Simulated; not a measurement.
**FGaHNO: density, localisation and related maps**

Input file:

```
crystal:
  periodic: [false, false, false]
  atoms:
    - symbol: F
      position_ang: [-0.190568, 1.783127, 0.576529]
    - symbol: Ga
      position_ang: [-1.300349, 0.517450, 1.157713]
    - symbol: "N"
      position_ang: [-0.225009, -1.401345, 0.110611]
    - symbol: O
      position_ang: [0.355534, -2.268838, 0.685724]
    - symbol: H
      position_ang: [-0.853437, -1.803375, -0.648296]
basis:
  gaussian: {orbitals: def2-TZVPD}
output: {forces: true, orbitals: {seedname: orbitals}}
hamiltonian: {xc: {name: PBE0}}
```

Run with:

```sh
dft run input.yaml --threads 1 --pin off --max-ram 2610MiB --events-out events.jsonl --progress --plain --runs-dir runs
```

Geometry: PBE0-D3(BJ)/def2-SVP.

All numbers below come from isolated molecule in a Gaussian basis; Kohn-Sham density functional theory, functional PBE0.

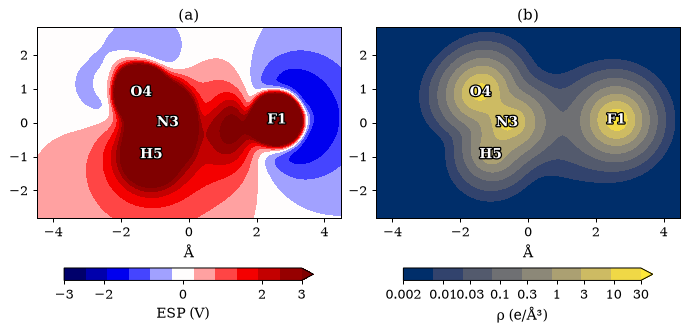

Figure 1. (a) molecular electrostatic potential; (b) electron density on the plane of atoms O4, N3 and H5.

Interpret the plot.

The plane passes through F, N, O and H nuclei. N–O (1.19 Å): the density is about 3.8 e/Å³ at the midpoint. N–H (1.06 Å): ρ at the midpoint is about 2.8 e/Å³. In this plane, outside the dense part of the molecule, the potential is most negative (−1.9 V) near F1.

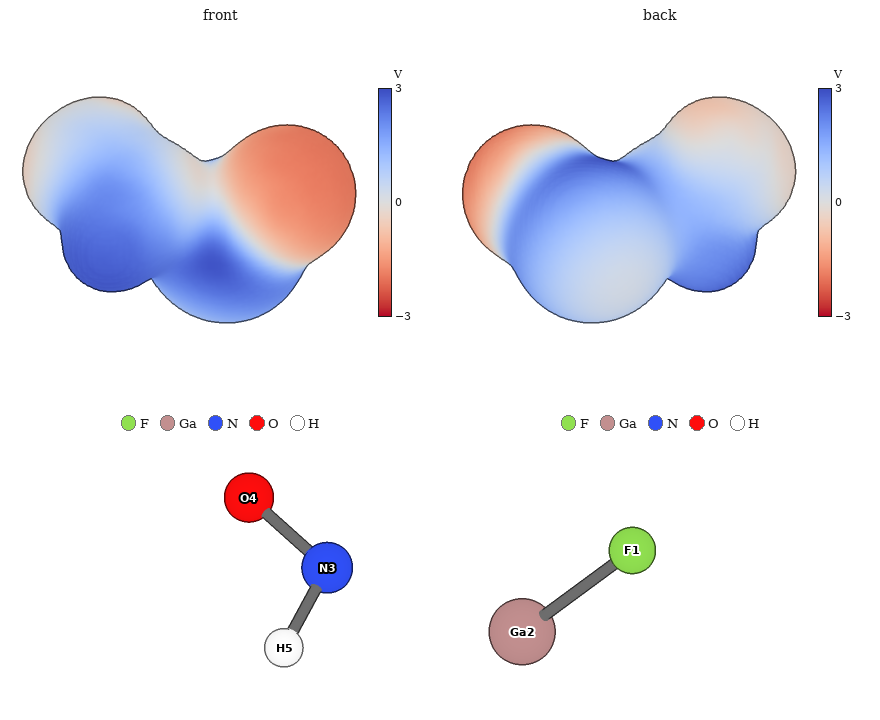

Figure 2. The electrostatic potential painted on the density surface at 0.004 e/bohr³, seen from the front and from behind; the colour scale runs from red (negative) to blue (positive). The bare structure is drawn below in the same view.

Describe the electrostatic potential map.

The most negative region (about −1.9 V) lies over F1, the most positive (about +2.8 V) over Ga2 and H5.

What dipole moment does the calculation give?

Its dipole moment is 3.01 D.

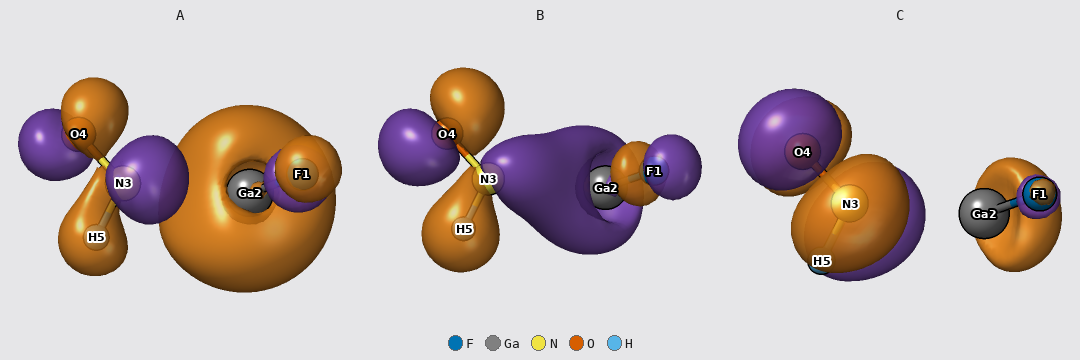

Figure 3. Three frontier orbitals at ±0.1 Å⁻³ᐟ² (orange and purple are the two phases), in no order.

Order the three orbitals by energy and name them.

B is the HOMO−1 (−8.32 eV). By Hirshfeld shares it lies mainly on O4 (about 40 %), Ga2 (about 20 %), N3 (about 20 %), F1 (about 10 %) and H5 (about 10 %). A is the HOMO (−7.01 eV). Its weight (Hirshfeld) is mainly on Ga2 (about 55 %), N3 (about 15 %), O4 (about 15 %) and F1 (about 10 %). C is the LUMO (−3.65 eV). It lies mainly on N3 (about 45 %), O4 (about 40 %) and Ga2 (about 15 %); π-antibonding (π*) across N3–O4.

What is the HOMO–LUMO gap?

3.36 eV between the orbital energies.

Cost: the run behind this (5 atoms in its input) took 17 s of wall time on one thread of AMD EPYC (Zen 3). The host was shared with other jobs. The program was a development build.
